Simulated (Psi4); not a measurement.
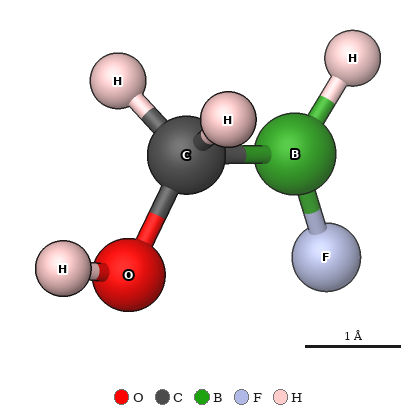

The input geometry (ball-and-stick view, seen at a tilt). Bond lengths as drawn: B–C 1.56 Å, B–F 1.32 Å, B–H 1.20 Å, C–H 1.11 Å, C–O 1.41 Å and H–O 0.96 Å.

# Run report: CH$_{4}$BFO, single-point calculation

- system: CH$_{4}$BFO
- method: HF/cc-pVDZ-F12, RHF (Psi4 1.11)

The geometry comes from this level: PBE0-D4/def2-TZVP.

The input (calc.inp):
```
memory 1600 MB

molecule geom {
  0 1
  O     -1.240500     0.762600    -0.169300
  C      0.117900     0.425000    -0.013600
  B      0.368600    -1.112000     0.076000
  F     -0.622900    -1.976700     0.007200
  H     -1.319100     1.717500    -0.217300
  H      0.563100     0.872000     0.893700
  H      0.744200     0.799800    -0.843400
  H      1.481000    -1.545400     0.210800
  symmetry c1
}

set globals {
  basis    cc-pVDZ-F12
  puream   true
  scf_type df
}

energy('hf')
```

Command:
```bash
psi4 calc.inp calc.out -n 1
```

Log:
```
Psi4 1.11 release

   => Loading Basis Set <=

    Name: CC-PVDZ-F12
    Role: ORBITAL
    Keyword: BASIS

         ---------------------------------------------------------
                                   SCF
                              RHF Reference
                        1 Threads,   1525 MiB Core
         ---------------------------------------------------------

  ==> Geometry <==

    Molecular point group: c1
    Full point group: C1

    Geometry (in Angstrom), charge = 0, multiplicity = 1:

       Center              X                  Y                   Z               Mass
    ------------   -----------------  -----------------  -----------------  -----------------
         O           -0.841971757404     1.256530401473    -0.139421177240    15.994914619570
         C            0.516428242596     0.918930401473     0.016278822760    12.000000000000
         B            0.767128242596    -0.618069598527     0.105878822760    11.009305360000
         F           -0.224371757404    -1.482769598527     0.037078822760    18.998403162730
         H           -0.920571757404     2.211430401473    -0.187421177240     1.007825032230
         H            0.961628242596     1.365930401473     0.923578822760     1.007825032230
         H            1.142728242596     1.293730401473    -0.813521177240     1.007825032230
         H            1.879528242596    -1.051469598527     0.240678822760     1.007825032230

  Running in c1 symmetry.

  Rotational constants: A =      0.59352  B =      0.17776  C =      0.14030 [cm^-1]
  Rotational constants: A =  17793.41046  B =   5329.25290  C =   4206.08448 [MHz]
  Nuclear repulsion =  111.226616674822623

  Charge       = 0
  Multiplicity = 1
  Electrons    = 32
  Nalpha       = 16
  Nbeta        = 16

  ==> Algorithm <==

  SCF Algorithm Type is DF.
  DIIS enabled.
  MOM disabled.
  Fractional occupation disabled.
  Guess Type is SAD.
  Energy threshold   = 1.00e-06
  Density threshold  = 1.00e-06
  Integral threshold = 1.00e-12

  ==> Primary Basis <==

  Basis Set: CC-PVDZ-F12
    Blend: CC-PVDZ-F12
    Number of shells: 68
    Number of basis functions: 156
    Number of Cartesian functions: 164
    Spherical Harmonics?: true
    Max angular momentum: 2

   => Loading Basis Set <=

    Name: (CC-PVDZ-F12 AUX)
    Role: JKFIT
    Keyword: DF_BASIS_SCF

  ==> Integral Setup <==

  DFHelper Memory: AOs need 0.073 GiB; user supplied 1.118 GiB.
  SCF_SUBTYPE=INCORE selected. In-core MEM_DF algorithm will be used.
  Using in-core AOs.

  ==> MemDFJK: Density-Fitted J/K Matrices <==

    J tasked:                   Yes
    K tasked:                   Yes
    wK tasked:                   No
    Memory [MiB]:              1144
    Algorithm:                 Core
    Schwarz Cutoff:           1E-12
    Mask sparsity (%):       2.0135
    Fitting Condition:        1E-10

   => Auxiliary Basis Set <=

  Basis Set: (CC-PVDZ-F12 AUX)
    Blend: DEF2-UNIVERSAL-JKFIT
    Number of shells: 124
    Number of basis functions: 376
    Number of Cartesian functions: 444
    Spherical Harmonics?: true
    Max angular momentum: 4

  Minimum eigenvalue in the overlap matrix is 3.0299155804E-04.
  Reciprocal condition number of the overlap matrix is 3.1520000268E-05.
    Using symmetric orthogonalization.

  ==> Pre-Iterations <==

  SCF Guess: Superposition of Atomic Densities via on-the-fly atomic UHF (no occupation information).

   -------------------------
    Irrep   Nso     Nmo
   -------------------------
     A        156     156
   -------------------------
    Total     156     156
   -------------------------

  ==> Iterations <==

                           Total Energy        Delta E     RMS |[F,P]|

   @DF-RHF iter SAD:  -238.26533617103559   -2.38265e+02   0.00000e+00
   @DF-RHF iter   1:  -239.19788513972586   -9.32549e-01   3.21924e-03 ADIIS/DIIS
   @DF-RHF iter   2:  -239.28349836529867   -8.56132e-02   1.91097e-03 ADIIS/DIIS
   @DF-RHF iter   3:  -239.31126179048402   -2.77634e-02   2.78888e-04 ADIIS/DIIS
   @DF-RHF iter   4:  -239.31261208795712   -1.35030e-03   8.68935e-05 DIIS
   @DF-RHF iter   5:  -239.31275933896529   -1.47251e-04   2.18171e-05 DIIS
   @DF-RHF iter   6:  -239.31277156695631   -1.22280e-05   5.75264e-06 DIIS
   @DF-RHF iter   7:  -239.31277267691070   -1.10995e-06   1.40509e-06 DIIS
   @DF-RHF iter   8:  -239.31277272191755   -4.50069e-08   5.59799e-07 DIIS
  Energy and wave function converged.

  ==> Post-Iterations <==

    Orbital Energies [Eh]
    ---------------------

    Doubly Occupied:

       1A    -26.298942     2A    -20.566846     3A    -11.268778
       4A     -7.655552     5A     -1.612343     6A     -1.369807
       7A     -0.944987     8A     -0.776800     9A     -0.720979
      10A     -0.676749    11A     -0.671236    12A     -0.626382
      13A     -0.624401    14A     -0.534241    15A     -0.465533
      16A     -0.458040

    Virtual:

      17A      0.035800    18A      0.046502    19A      0.050691
      20A      0.055868    21A      0.097439    22A      0.105317
      23A      0.106323    24A      0.127236    25A      0.159201
      26A      0.175138    27A      0.203212    28A      0.210127
      29A      0.223544    30A      0.262808    31A      0.269600
      32A      0.270615    33A      0.279359    34A      0.291813
      35A      0.321863    36A      0.342797    37A      0.368650
      38A      0.396705    39A      0.397239    40A      0.412240
      41A      0.443720    42A      0.464332    43A      0.517969
      44A      0.535333    45A      0.575352    46A      0.605406
      47A      0.620470    48A      0.627620    49A      0.629304
      50A      0.669431    51A      0.729374    52A      0.732988
      53A      0.746956    54A      0.754279    55A      0.821442
      56A      0.863550    57A      0.906621    58A      0.926413
      59A      0.966433    60A      1.008397    61A      1.012223
      62A      1.036185    63A      1.037531    64A      1.042983
      65A      1.092023    66A      1.177550    67A      1.190020
      68A      1.212168    69A      1.233878    70A      1.253313
      71A      1.257905    72A      1.283753    73A      1.302143
      74A      1.369285    75A      1.387602    76A      1.399279
      77A      1.422257    78A      1.461724    79A      1.465224
      80A      1.519477    81A      1.573232    82A      1.603882
      83A      1.672529    84A      1.703690    85A      1.841394
      86A      1.849698    87A      1.889245    88A      1.897829
      89A      2.040244    90A      2.057593    91A      2.099187
      92A      2.181170    93A      2.319970    94A      2.449996
      95A      2.577207    96A      2.593604    97A      2.695277
      98A      2.723398    99A      2.729201   100A      2.799208
     101A      2.841676   102A      2.972190   103A      2.988496
     104A      3.042223   105A      3.098864   106A      3.128771
     107A      3.186455   108A      3.194205   109A      3.222230
     110A      3.224963   111A      3.246998   112A      3.294562
     113A      3.308430   114A      3.385010   115A      3.400076
     116A      3.476674   117A      3.515595   118A      3.552241
     119A      3.593202   120A      3.663295   121A      3.733387
     122A      3.920358   123A      4.092338   124A      4.170154
     125A      4.442152   126A      4.634026   127A      4.850992
     128A      4.902227   129A      4.910080   130A      4.927566
     131A      4.941498   132A      5.013173   133A      5.082057
     134A      5.247651   135A      5.575543   136A      5.843054
     137A      5.847351   138A      5.964645   139A      5.965641
     140A      6.067394   141A      6.259093   142A      6.485092
     143A      6.862660   144A      7.414625   145A      8.152414
     146A      9.829811   147A      9.859397   148A     10.012230
     149A     10.785963   150A     13.010352   151A     16.756495
     152A     17.023568   153A     17.345201   154A     21.049193
     155A     21.088042   156A     21.469327

    Final Occupation by Irrep:
              A
    DOCC [    16 ]
    NA   [    16 ]
    NB   [    16 ]

  @DF-RHF Final Energy:  -239.31277272191755

   => Energetics <=

    Nuclear Repulsion Energy =            111.2266166748226226
    One-Electron Energy =                -550.5355461651881797
    Two-Electron Energy =                 199.9961567684480315
    Total Energy =                       -239.3127727219175540

Computation Completed

Properties will be evaluated at   0.000000,   0.000000,   0.000000 [a0]

Properties computed using the SCF density matrix

 Multipole Moments:

 ------------------------------------------------------------------------------------
     Multipole            Electronic (a.u.)      Nuclear  (a.u.)        Total (a.u.)
 ------------------------------------------------------------------------------------

 L = 1.  Multiply by 2.5417464519 to convert [e a0] to [Debye]
 Dipole X            :         -1.5854966            2.3478028            0.7623062
 Dipole Y            :         -4.6796241            5.5750187            0.8953946
 Dipole Z            :          0.0261367            0.0164828            0.0426196
 Magnitude           :                                                    1.1767152

 ------------------------------------------------------------------------------------

	total time  =          3 seconds =       0.05 minutes

    Psi4 run time: 0:00:03.02
```

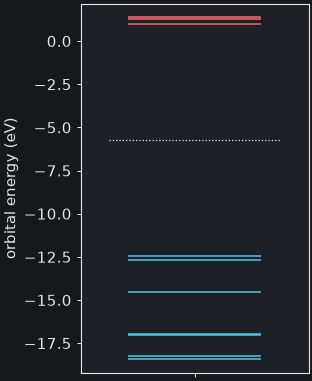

Orbital energies near the frontier; the dotted line parts filled from empty levels, and levels within 0.02 eV of each other stand side by side. Highest filled −12.46 eV, lowest empty 0.97 eV, 13.43 eV apart.

Results in brief:

- outcome: converged
- total energy: −239.312773 hartree
- basis functions: 156
- HOMO: −12.46 eV
- LUMO: 0.97 eV
- dipole moment: 2.99 D
- hardware: 1 thread of AMD EPYC (Zen 3), 128 GiB of memory available, shared host
- wall time: 4.5 s
- peak memory: 0.26 GiB
